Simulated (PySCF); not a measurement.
System: C6H14OSSi.

The calculation's input:

```
{"job": {"kind": "nmr", "xc": "PBE0", "basis": "pcSseg-1"}, "charge": 0, "multiplicity": 1}
C     -1.802754    -1.021104     1.067615
C     -1.331243    -0.717700    -0.353852
C     -2.390313     0.058168    -1.134678
C     -0.034653     0.045383    -0.335591
Si     0.068210     1.788017     0.446029
C      1.040079    -0.519067    -0.859555
S      2.598052     0.358768    -0.890918
C      3.321313    -0.514365     0.572091
O      2.222889     1.707323    -0.407004
H     -2.723878    -1.599565     1.038255
H     -1.049598    -1.597545     1.601307
H     -1.985910    -0.101432     1.614061
H     -1.167104    -1.676424    -0.866354
H     -3.306772    -0.524722    -1.201095
H     -2.037238     0.265340    -2.142602
H     -2.609517     1.001244    -0.644344
H      0.893611     1.772871     1.654681
H      0.114624     2.838718    -0.560512
H     -1.283492     1.973846     1.038335
H      1.079350    -1.491477    -1.329514
H      3.442119    -1.561801     0.320528
H      2.651939    -0.391782     1.415459
H      4.285534    -0.065710     0.786551
```

Command:

```sh
OMP_NUM_THREADS=1 python probes_run.py task.json out
```

Geometry: GFN2-xTB.

Computed with PBE0/pcSseg-1, SCF density, gas phase, non-relativistic (PySCF).

### What can the converged electron density and electron localisation function tell about the bonding?

C–C (1.32 Å): the density is about 2.3 e/Å³ at the midpoint; the ELF peaks at about 0.90 between the atoms: a short, multiple covalent bond.
S–O (1.48 Å): ρ is about 2.1 e/Å³ halfway; the ELF peaks at about 0.80 between the atoms (a polar covalent bond).
C–S (1.79 Å): ρ at the midpoint is about 1.4 e/Å³; the ELF peaks at about 0.95 between the atoms: localised, covalent bonding.
C–Si (1.91 Å): ρ is about 0.88 e/Å³ halfway; the ELF peaks at about 0.95 between the atoms (a covalent bond).

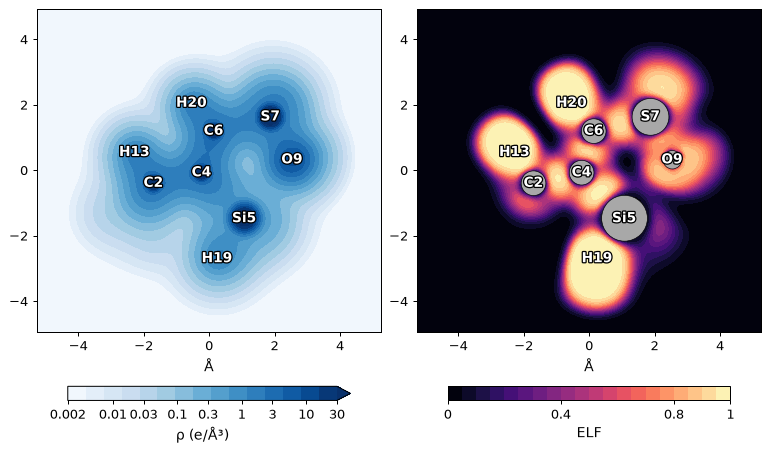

Computed electron density and electron localisation function on the plane of atoms C4, C6 and S7, in this order. Grey discs cover the atomic cores in the ELF map. 

Timing: the PBE0/pcSseg-1 NMR shielding run behind this (23 atoms in its input) needed 2.2 min of wall time on one thread of Arm Neoverse N1, with a peak memory of 1.1 GiB. The host was shared with other jobs, which can slow a run.
